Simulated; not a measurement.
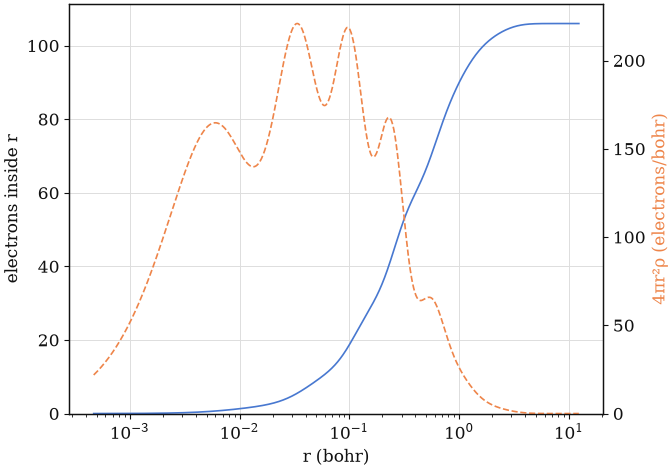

Bh⁺ (Z = 107, 106 electrons) in the configuration [Rn] 5f14 6d4 7s2. Method: scalar-relativistic Kohn-Sham, SCAN, spin-unpolarised, spherical densities, finite nucleus; computed with the in-house radial solver.

The plot shows the number of electrons inside radius r (solid) and the radial density 4πr²ρ (dashed).

### Describe it and give its main numbers.

The count levels off at 106 electrons. Half of them lie within 0.317 bohr, 90 % within 1.27 bohr and 99 % within 3.03 bohr. The radial density has minima at 0.0133, 0.0594, 0.165 and 0.446 bohr, where the count stands at 1.8, 10.6, 30.2 and 62.9; these part the shells that the density resolves.

Timing: the run behind this needed 0.2 s of wall time on one thread (processor not recorded).
